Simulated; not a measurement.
## Single-point calculation, with input and output: SnS

The run: single-point calculation of SnS (P6₃/mmc, 4 atoms in the cell). Method and program: DFT, PBE, all-electron LAPW, scalar-relativistic, no spin polarisation.

It belongs to a series of runs on one base structure; here: NiAs relaxed under pressure, LAPW. Figures and captions count atoms from 1; the log counts them from 0 in places.

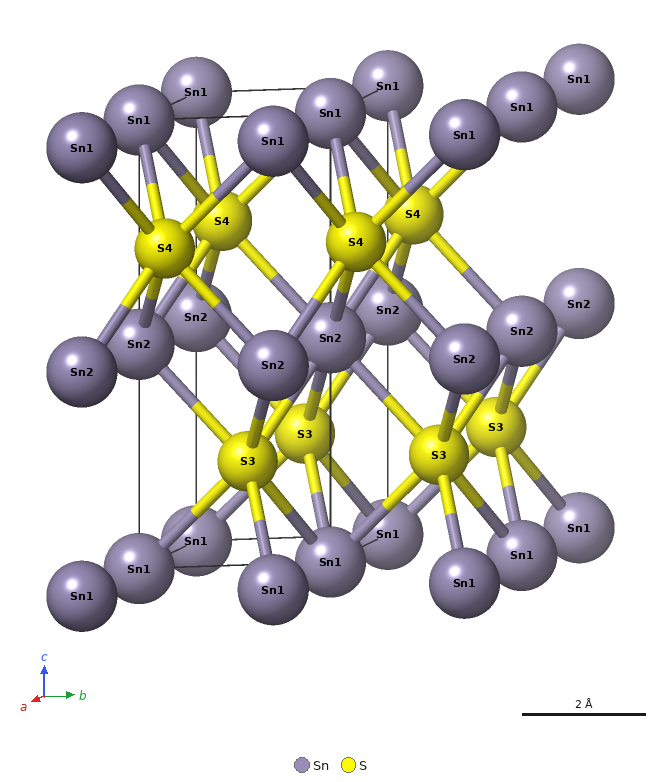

*The structure as given in the input (ball-and-stick view of the cell of the calculation, repeated 2 × 2 × 1, seen slightly off an axis; atoms are numbered from 1 in the order of the input).*

## Input file
```yaml
crystal:
  lattice:
    - [3.2083637697, 0.0, 0.0]
    - [-1.6041818848, 2.7785245291, 0.0]
    - [0.0, 0.0, 7.4071300942]
  atoms:
    - { symbol: Sn, position: [0.0, 0.0, 0.0] }
    - { symbol: Sn, position: [0.0, 0.0, 0.5] }
    - { symbol: S, position: [0.3333333333, 0.6666666667, 0.25] }
    - { symbol: S, position: [0.6666666667, 0.3333333333, 0.75] }
kpoints:
  mp_grid: { grid: [11, 11, 6] }
scf:
  occupations: { method: fermi_dirac, width: 0.08 }
hamiltonian:
  xc: pbe
  pseudopotentials: { kind: all_electron, lapw: { basis_error: 0.0005 } }
output:
  forces: true
  stress: true
  eigenvalues: true
  populations: true
```

Run on 1 thread of Intel Xeon (Granite Rapids), 64 GiB of memory available, shared host.

Launch command:
```bash
dft run input.yaml --threads 1 --pin off --max-ram 3584MiB --backend cpu --events-out ev --progress --plain --runs-dir out
```

## What the program printed
```
Sn: projections on atomic orbitals take those of the free atom 1s2 2s2 2p6 3s2 3p6 3d10 4s2 4p6 4d10 5s2 5p2, of charge +0.00 (hamiltonian.pseudopotentials.projection_atoms)
S: projections on atomic orbitals take those of the free atom 1s2 2s2 2p6 3s2 3p4, of charge +0.00 (hamiltonian.pseudopotentials.projection_atoms)
LAPW: plane waves up to 8.007 Å⁻¹, error target 5.0e-4 eV per atom; small_component_spin mean_spin; S in spheres of 1.147 Å, 14 of its electrons in bands, Dirac shells []; Sn in spheres of 1.472 Å, 22 of its electrons in bands, Dirac shells [] (how accurate: hamiltonian.pseudopotentials.lapw.basis_error, Limitations)
Engine: dft, x86_64-unknown-linux-gnu
Pseudopotentials: kind: all_electron
Pseudopotential: Sn, LAPW, valence charge 22, lapw/all_electron/scalar/gaussian/Sn, Koelling and Harmon's equation, gaussian nucleus
Pseudopotential: S, LAPW, valence charge 14, lapw/all_electron/scalar/gaussian/S, Koelling and Harmon's equation, gaussian nucleus
Functional definition: PBE
  parameter kappa = 0.804
  parameter beta = 0.06672455060314922
  exchange = pbe_x(kappa = kappa, mu = beta*pi^2/3)
  correlation = pbe_c(beta = beta)
Crystal: 4 atoms, lattice volume = 66.031 Å³
Basis set: ecut = 244.2354440684173 eV, 565 PW (Γ), exchange–correlation at level 2
Bands: 44, of which v1, the nominal top of the filled ones, is band 36 counted from 1 (35 counted from 0)
Symmetry: 24 space group operations
Space group: P63/mmc (ITA 194), of the structure as read, at distance tolerance 4.0e-5 Å
k-points: 64 of 726
Non-local potential: Sn, projectors of the file, none
Non-local potential: S, projectors of the file, none
Initial density: superposition of atomic densities (chi_scale 0.1, normalization cell, long waves kept (reshape's long-wave potential 0.00 eV rms))
Initial wavefunctions: plane waves of lowest kinetic energy (no species holds an atomic orbital)
Functional: x = pbe(κ = 0.804, μ = 0.2195149727645171), c = pbe(β = 0.06672455060314922)
iter 1 solved again at ethr=1.66e-3 eV; its pass at ethr=1.00e-1 eV (dr2=1.19e0 eV) is discarded
SCF iter   1: F=—  HF=-357903.071172 eV  |F-HF|=—  |Δ(HF+E_count)|=         —  Δρ=3.23e-2  dr2=1.19e0  ethr=1.66e-3  ⟨swp⟩=2.0  Hψ=19197  notcnv=0
preconditioner: auto → Kerker (q_TF=auto, 2.768 Å⁻¹)  [metal: Δε(μ)=0.010 eV  Ē_g=18.778 eV  σ=0.080 eV  W_gap=0.03  n_scr=24 (ndim 8)  ℏωp=28.9 eV  f_vac=0.000  D(μ)=1.42/eV (n_scr^D=4)]
SCF iter   2: F=—  HF=-357902.688161 eV  |F-HF|=—  |Δ(HF+E_count)|=   3.83e-1  Δρ=1.70e-2  dr2=3.31e-1  ethr=1.66e-3  ⟨swp⟩=2.2  Hψ=8584  notcnv=0
SCF iter   3: F=—  HF=-357902.623285 eV  |F-HF|=—  |Δ(HF+E_count)|=   6.49e-2  Δρ=8.31e-3  dr2=8.17e-2  ethr=4.59e-4  ⟨swp⟩=2.0  Hψ=8564  notcnv=0
iter 4 solved again at ethr=3.05e-6 eV; its pass at ethr=1.13e-4 eV (dr2=2.20e-3 eV) is discarded
SCF iter   4: F=—  HF=-357902.619499 eV  |F-HF|=—  |Δ(HF+E_count)|=         —  Δρ=1.60e-3  dr2=2.19e-3  ethr=3.05e-6  ⟨swp⟩=2.0  Hψ=14064  notcnv=0
the basis was enlarged: its passes take 191.0 KiB over the memory plan, 1 of 1 planned eigensolver slots
SCF iter   5: F=—  HF=-357902.615603 eV  |F-HF|=—  |Δ(HF+E_count)|=   3.90e-3  Δρ=6.52e-4  dr2=2.67e-4  ethr=3.04e-6  ⟨swp⟩=2.0  Hψ=8161  notcnv=0
SCF iter   6: F=—  HF=-357902.615604 eV  |F-HF|=—  |Δ(HF+E_count)|=   7.99e-7  Δρ=3.11e-4  dr2=8.87e-5  ethr=3.71e-7  ⟨swp⟩=2.0  Hψ=8161  notcnv=0
SCF iter   7: F=—  HF=-357902.615609 eV  |F-HF|=—  |Δ(HF+E_count)|=   4.48e-6  Δρ=7.83e-5  dr2=7.25e-6  ethr=1.23e-7  ⟨swp⟩=2.3  Hψ=8184  notcnv=0
SCF iter   8: F=—  HF=-357902.615608 eV  |F-HF|=—  |Δ(HF+E_count)|=   5.94e-7  Δρ=2.76e-5  dr2=5.80e-7  ethr=1.01e-8  ⟨swp⟩=2.7  Hψ=8219  notcnv=0
SCF iter   9: F=-357902.615608 eV  HF=-357902.615608 eV  |F-HF|=5.41e-9  |Δ(HF+E_count)|=   1.19e-7  Δρ=5.67e-6  dr2=2.91e-8  ethr=8.05e-10  ⟨swp⟩=3.0  Hψ=8572  notcnv=0
SCF 1 converged in 9 iterations: F = -357902.615608 eV  dr2 = 2.91e-8
SCF converged after 9 iterations
Free energy (F): -357902.615608 eV
Harris-Foulkes:  -357902.615608 eV  (|F-HF|=5.41e-9)
Internal energy: -357902.588898 eV  (E = F + TS)
E sigma→0 (E₀):  -357902.602253 eV
Entropy (-TS):   -0.026710 eV (-6.677 meV/atom)
Fermi energy:    17.771456 eV
--- Per-component energies (eV) ---
  E_band       = -3482.226144
  E_kinetic    = 375431.145492
  E_xc         = -10401.873059
  E_electrostatic = -722931.861332  (all electrons and nuclei)
  E_smearing   = -0.026710  (= −TS)
  E_closure    = 0.000000  (closes the sum)
  E_atoms      = -357888.385574  (free atoms, spherical and without spin; not in F)
  Σ components = -357902.615608   (vs F -357902.615608, Δ=0.00e0)
  Basis errors (estimates in eV, not in F): energy 1.8e-4 per atom: plane waves 1.6e-4 (8.5e-5 summed), levels above the bands 5.5e-47, relativity 4.3e-8, radial functions 2.3e-5, core shells 8.9e-9; eigenvalues (radial functions only) 8.5e-7; not estimated: angular momenta, meshes, grids; target (lapw.basis_error) 5.0e-4; muffin-tin radii S 1.147 Å, Sn 1.472 Å
--- Forces (eV/Å), atoms counted from 1 ---
  atom   1  Sn     0.00000000    -0.00000000    -0.00000000
  atom   2  Sn     0.00000000    -0.00000000     0.00000000
  atom   3  S     -0.00000000     0.00000000     0.00000000
  atom   4  S     -0.00000000    -0.00000000    -0.00000000
  max |Σ_I F_I| component: 9.25e-18 eV/Å
--- Stress (GPa, compression-positive) ---
       38.968829      -0.000000       0.000000
       -0.000000      38.968829       0.000000
        0.000000       0.000000      38.999885
  P = ⅓ Tr σ = 38.9792 GPa (389.792 kbar)
--- Band table (eV; the first three rows and the last of 64) ---
  k-point 0: bands = ["-188.5304", "-188.5304", "-133.3669", "-133.3669", "-133.2673", "-133.2673", "-133.2673", "-133.2673", "-112.0660", "-112.0660", "-67.8666", "-67.8665", "-67.8665", "-67.8665", "-67.8665", "-67.8662", "-4.3263", "-4.2644", "-4.2644", "-4.2573", "-4.2573", "-4.2445", "-4.1386", "-4.1386", "-4.1151", "-4.1151", "0.7946", "2.1811", "5.5183", "11.3840", "12.4287", "16.2905", "16.2905", "16.6548", "16.6548", "21.0408", "21.0517", "23.1204", "23.3085", "23.3085", "24.4445", "24.4445", "24.9698", "25.6450"]
  k-point 1: bands = ["-188.5304", "-188.5304", "-133.3669", "-133.3669", "-133.2673", "-133.2673", "-133.2673", "-133.2673", "-112.0660", "-112.0660", "-67.8666", "-67.8665", "-67.8665", "-67.8665", "-67.8665", "-67.8663", "-4.3207", "-4.2639", "-4.2639", "-4.2578", "-4.2578", "-4.2499", "-4.1370", "-4.1370", "-4.1167", "-4.1167", "0.8557", "2.0243", "5.8181", "10.2822", "13.6271", "16.3147", "16.3147", "16.6302", "16.6302", "20.1192", "21.4414", "22.9072", "23.3282", "23.3282", "24.2109", "24.2109", "25.2290", "26.0203"]
  k-point 2: bands = ["-188.5304", "-188.5304", "-133.3669", "-133.3669", "-133.2673", "-133.2673", "-133.2673", "-133.2673", "-112.0660", "-112.0660", "-67.8665", "-67.8665", "-67.8665", "-67.8665", "-67.8665", "-67.8663", "-4.3055", "-4.2647", "-4.2625", "-4.2625", "-4.2590", "-4.2590", "-4.1328", "-4.1328", "-4.1210", "-4.1210", "1.0357", "1.6802", "6.5890", "8.9043", "15.2908", "16.3809", "16.3809", "16.5633", "16.5633", "18.6717", "21.7216", "22.4845", "23.4027", "23.4027", "23.8433", "23.8433", "25.7719", "26.4994"]
  k-point 63: bands = ["-188.5304", "-188.5304", "-133.3669", "-133.3669", "-133.2673", "-133.2673", "-133.2673", "-133.2673", "-112.0657", "-112.0657", "-67.8707", "-67.8707", "-67.8698", "-67.8698", "-67.8659", "-67.8659", "-4.3068", "-4.3068", "-4.2427", "-4.2427", "-4.1916", "-4.1916", "-4.1212", "-4.1212", "-4.1173", "-4.1173", "4.3507", "4.3507", "9.3053", "9.3053", "10.9045", "10.9045", "13.3304", "13.3304", "15.0075", "15.0075", "16.6291", "16.6291", "22.3511", "22.3511", "23.9956", "23.9956", "26.4069", "26.4069"]
--- Löwdin populations: 4 sites ---
  site symbol       q [e]
     0     Sn     49.6347
     1     Sn     49.6347
     2      S     16.2190
     3      S     16.2190
  spilling = 0.002216 (of n_electrons = 132.000000)
```

## Key numbers

| quantity | value |
| --- | --- |
| outcome | converged |
| space group (tolerance 0.01 Å) | P6₃/mmc (194) |
| electrons in bands (core shells apart) | 72 |
| free energy | −357902.6156 eV |
| Fermi energy | 17.771 eV |
| pressure | 38.98 GPa |
| largest force (length of the vector) | under 0.001 eV/Å |
| wall time | 25 s |
| peak memory | 0.64 GiB |

## Notes

The cell is under a pressure of 39 GPa at this level, so it is not at its equilibrium volume.
